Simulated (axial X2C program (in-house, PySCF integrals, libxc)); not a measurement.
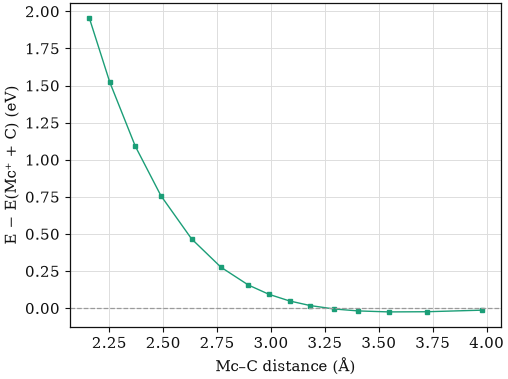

Figure 1. Energy at 15 bond lengths, for one set of occupations held fixed; the line joins the points. A polynomial of degree 5 through 7 points gives rₑ = 3.603 Å, ωₑ = 81.08 cm⁻¹, ωₑxₑ = 2.5 cm⁻¹ and Bₑ = 0.1127 cm⁻¹. The minimum lies 0.03 eV below Mc⁺ + C, each computed as one determinant at the same level.

## Run report: McC⁺, relativistic diatomic calculation

System: McC⁺, single determinant with Ω = 2.
Method: HF, two-component X2C with atomic mean-field Coulomb and Gaunt terms, Mc dyall-cv3z, C dyall-v3z (cores contracted) (axial X2C program (in-house, PySCF integrals, libxc)).

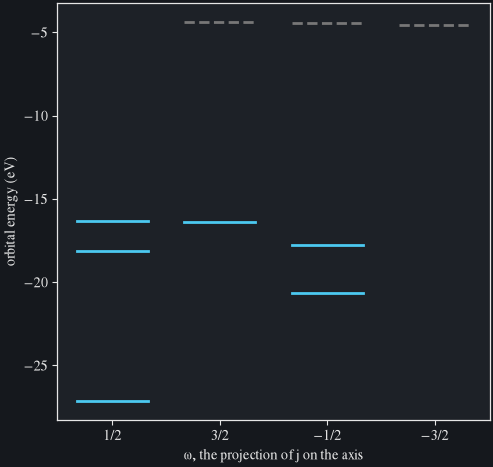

Figure 2. Orbital energies near the frontier at 3.18 Å, filled (solid) and empty (dashed). The highest filled spinor (1/2; 77 % C p, 21 % Mc p) lies at −16.33 eV, the lowest empty one (−3/2; 94 % Mc p, 6 % C p) at −4.54 eV.

Input and output of the run follow.

### Input
```
{"zs": [115, 6], "q": 1, "bas": ["dyall-cv3z", "dyall-v3z"], "levels": ["PBE0", "HF", "B3LYP"], "cc": true, "r0": 2.29, "thr": -1.0, "nmax": 90, "npts": 10, "nst": 2, "ntry": 6}
```

The line is the task of a batch: nuclear charges, charge, bases, the levels to run, a first guess of the distance and further settings. This report covers HF with spin-orbit coupling. The log is that of the reference distance 3.181 Å.

Launched within a batch (the task file carries these settings):
```bash
python <driver script> task.json out
```

### Log
```
two-component X2C + atomic mean field  HF
basis functions 224  fitting functions 1163  grid points 5085
iter        total energy     max residual
   1     -50890.212353181     3.54e+00
   2     -50890.263237043     2.56e-02
   3     -50890.263889526     2.24e-03
   4     -50890.263997537     2.03e-03
   5     -50890.264030596     6.91e-04
   6     -50890.264046541     2.62e-04
   7     -50890.264049935     1.09e-04
   8     -50890.264050416     5.55e-05
   9     -50890.264050553     4.58e-05
  10     -50890.264050616     3.72e-05
  11     -50890.264050644     3.19e-05
  12     -50890.264050685     2.29e-05
  13     -50890.264050719     1.00e-05
  14     -50890.264050726     3.28e-06
  15     -50890.264050726     3.24e-06
  16     -50890.264050727     2.47e-06
converged
one-electron -68300.90418130  Coulomb 18116.61680663  exact exchange -751.98239821  xc functional 0.00000000  nuclear repulsion 114.78537426  atomic mean-field constant -68.77965211
correlated 8  virtual 226  natural virtual 90  E(MP2) -0.102496980  MP2 remainder -0.003763747
iter   CCSD correlation   residual
   1     -0.117047228   9.81e-02
   2     -0.124107873   3.91e-02
   3     -0.124714334   1.05e-02
   4     -0.124763450   2.32e-03
   5     -0.124767860   1.03e-03
   6     -0.124768908   4.92e-04
   7     -0.124772208   2.03e-04
   8     -0.124771534   1.03e-04
   9     -0.124771026   7.25e-05
  10     -0.124770617   4.91e-05
  11     -0.124771093   2.38e-05
  12     -0.124771440   9.32e-06
  13     -0.124771564   4.10e-06
  14     -0.124771589   1.83e-06
  15     -0.124771586   8.29e-07
(T) -0.002503994413974594  T1 0.0109  D1 0.0212  max T2 0.099
```

### The points of the curve

| R (Å) | E (hartree) | dipole (D; origin at the first atom, positive when the second is positive) | highest filled (eV) | lowest empty (eV) |
| --- | --- | --- | --- | --- |
| 2.157 | −50890.192863 | 1.02 | −15.99 | −5.43 |
| 2.252 | −50890.208748 | 1.20 | −16.06 | −5.26 |
| 2.371 | −50890.224626 | 1.35 | −16.13 | −5.08 |
| 2.489 | −50890.236846 | 1.42 | −16.21 | −4.99 |
| 2.631 | −50890.247538 | 1.40 | −16.29 | −4.85 |
| 2.768 | −50890.254554 | 1.34 | −16.36 | −4.71 |
| 2.895 | −50890.258969 | 1.27 | −16.39 | −4.61 |
| 2.990 | −50890.261268 | 1.21 | −16.39 | −4.57 |
| 3.086 | −50890.262912 | 1.14 | −16.37 | −4.55 |
| 3.181 | −50890.264051 | 1.08 | −16.33 | −4.54 |
| 3.292 | −50890.264903 | 1.01 | −16.26 | −4.53 |
| 3.404 | −50890.265383 | 0.94 | −16.11 | −4.53 |
| 3.547 | −50890.265629 | 0.86 | −15.93 | −4.53 |
| 3.722 | −50890.265585 | 0.76 | −15.73 | −4.54 |
| 3.976 | −50890.265197 | 0.65 | −15.47 | −4.55 |

### Results in brief

| quantity | value |
| --- | --- |
| outcome | converged |
| bond length rₑ | 3.603 Å |
| ωₑ | 81.08 cm⁻¹ |
| energy at the minimum | −50890.26565 hartree |
| depth below the fragments | 0.03 eV |
| hardware | 1 thread of Arm Neoverse N1, 16 GiB of memory available, shared host |
| wall time | 37 s |
| peak memory | 0.62 GiB |

### Notes

Hartree–Fock lacks correlation, so it usually binds too weakly.
